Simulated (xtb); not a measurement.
# CH8AlBSi (SMILES BC[SiH2][AlH2]) at GFN-FF

Aim: the energy change on altering one bond length of CH8AlBSi at GFN-FF, from 2 runs. 

The calculation is run with xtb 6.7.1.

16 further runs of the same task are left out: 16 set aside as unsound or not needed.

## 1. Starting point

CH8AlBSi: 12 atoms, total charge 0, spin state singlet. SMILES: `BC[SiH2][AlH2]`. The coordinates come from a PBE0-D4/def2-TZVP relaxation. This is one conformer, not always the lowest.

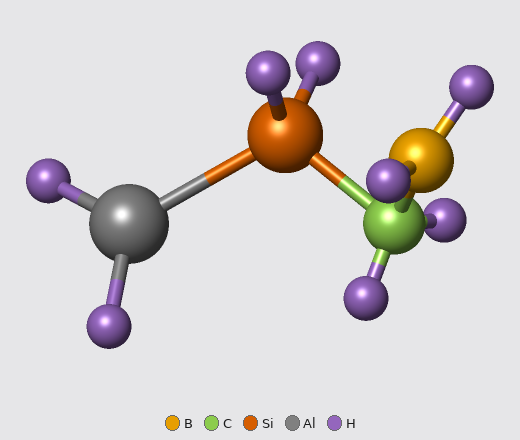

Viewed from a chosen angle; boron amber, carbon green, silicon orange, aluminium grey, hydrogen purple.

## 2. Energy and forces at GFN-FF

mol.xyz reads:

```xyz
12

B     -1.054400     1.528100     0.768500
C     -1.257300     0.381100    -0.223800
Si     0.260900    -0.552400     0.500800
Al     1.809100    -1.350900    -1.223500
H     -0.405400     2.488200     0.464700
H     -1.488700     1.446200     1.882900
H     -2.112100    -0.277600    -0.069200
H     -1.090900     0.590100    -1.279500
H     -0.216600    -1.577700     1.468300
H      1.015400     0.452200     1.331200
H      2.667500    -2.670900    -1.021700
H      1.949300    -0.511500    -2.564600
```

The run is started by

```
$ xtb mol.xyz -u 0 --gfnff --grad > out.txt 2> xtb.err
```

Standard output:

```text
* xtb version 6.7.1
[...]
         ::                     SUMMARY                     ::
         :::::::::::::::::::::::::::::::::::::::::::::::::::::
         :: total energy              -1.235981910559 Eh    ::
         :: gradient norm              0.082097372390 Eh/a0 ::
         ::.................................................::
         :: bond energy               -1.284325146066 Eh    ::
         :: angle energy               0.017995777078 Eh    ::
         :: torsion energy             0.001169360417 Eh    ::
         :: repulsion energy           0.037931243507 Eh    ::
         :: electrostat energy        -0.003245546754 Eh    ::
         :: dispersion energy         -0.005491151047 Eh    ::
         :: HB energy                  0.000000000000 Eh    ::
         :: XB energy                  0.000000000000 Eh    ::
         :: bonded atm energy         -0.000016447694 Eh    ::
         :: external energy            0.000000000000 Eh    ::
         :: add. restraining           0.000000000000 Eh    ::
         :: total charge               0.000000000000 e     ::
[...]
molecular dipole:
                 x           y           z       tot (Debye)
 q only:        0.125      -0.116      -0.052       0.454
           -------------------------------------------------
          | TOTAL ENERGY               -1.235981910559 Eh   |
          | GRADIENT NORM               0.082097372390 Eh/α |
           -------------------------------------------------
########################################################################
[WARNING] Runtime exception occurred
-1- gfnff_setup: Could not read topology file.
########################################################################
[...]
```

Standard error:

```text
normal termination of xtb
```

Run time: 0.018 s. Hardware: 1 thread of Arm Neoverse N1, shared host.

## 3. The distorted shape

.CHRG reads:

```
0
```

.UHF reads:

```
0
```

in.coord reads:

```
$coord angs
    -0.9261760     1.6269080     0.7453090  B
    -1.1290760     0.4799080    -0.2469910  C
     0.3891240    -0.4535920     0.4776090  Si
     1.9373240    -1.2520920    -1.2466910  Al
    -0.2771760     2.5870080     0.4415090  H
    -1.3604760     1.5450080     1.8597090  H
    -2.1121000    -0.2776000    -0.0692000  H
    -0.9626760     0.6889080    -1.3026910  H
    -0.0883760    -1.4788920     1.4451090  H
     1.1436240     0.5510080     1.3080090  H
     2.7957240    -2.5720920    -1.0448910  H
     2.0775240    -0.4126920    -2.5877910  H
$end
```

The run is started by

```
$ xtb --grad --gfnff -- in.coord > xtb.out 2> xtb.err
```

Standard output:

```text
* xtb version 6.7.1
[...]
         ::                     SUMMARY                     ::
         :::::::::::::::::::::::::::::::::::::::::::::::::::::
         :: total energy              -1.222674574021 Eh    ::
         :: gradient norm              0.143193384815 Eh/a0 ::
         ::.................................................::
         :: bond energy               -1.265453013598 Eh    ::
         :: angle energy               0.017852396461 Eh    ::
         :: torsion energy             0.001076220625 Eh    ::
         :: repulsion energy           0.032555968916 Eh    ::
         :: electrostat energy        -0.003191022303 Eh    ::
         :: dispersion energy         -0.005499545295 Eh    ::
         :: HB energy                  0.000000000000 Eh    ::
         :: XB energy                  0.000000000000 Eh    ::
         :: bonded atm energy         -0.000015578828 Eh    ::
         :: external energy            0.000000000000 Eh    ::
         :: add. restraining           0.000000000000 Eh    ::
         :: total charge              -0.000000000000 e     ::
[...]
molecular dipole:
                 x           y           z       tot (Debye)
 q only:        0.137      -0.114      -0.051       0.471
           -------------------------------------------------
          | TOTAL ENERGY               -1.222674574021 Eh   |
          | GRADIENT NORM               0.143193384815 Eh/α |
           -------------------------------------------------
########################################################################
[WARNING] Runtime exception occurred
-1- gfnff_setup: Could not read topology file.
########################################################################
[...]
```

Standard error:

```text
normal termination of xtb
```

Wall time 0.018 s (1 thread of Arm Neoverse N1, shared host).

## 4. Results

At GFN-FF:

| quantity | value |
| --- | --- |
| first shape: steric energy (arbitrary zero) | -1.23598 Eh |
| first shape: dipole moment (from atomic charges) | 0.45 D |
| first shape: dispersion energy | -14.42 kJ/mol |
| first shape: largest force on an atom | 2.980 eV/Å |
| distorted shape: steric energy (arbitrary zero) | -1.22267 Eh |
| distorted shape: dipole moment (from atomic charges) | 0.47 D |
| distorted shape: dispersion energy | -14.44 kJ/mol |
| distorted shape: largest force on an atom | 4.470 eV/Å |
| energy change with the C2–H7 bond stretched from 1.090 to 1.254 Å | 0.362 eV |

What this shows: With the C2–H7 bond stretched from 1.090 to 1.254 Å the energy rises by 0.36 eV (8.4 kcal/mol). The first shape isn't relaxed at this level, so the change isn't measured from a minimum. The largest force (first shape) is 2.98 eV/Å: the shape isn't a stationary point for this species at this level.
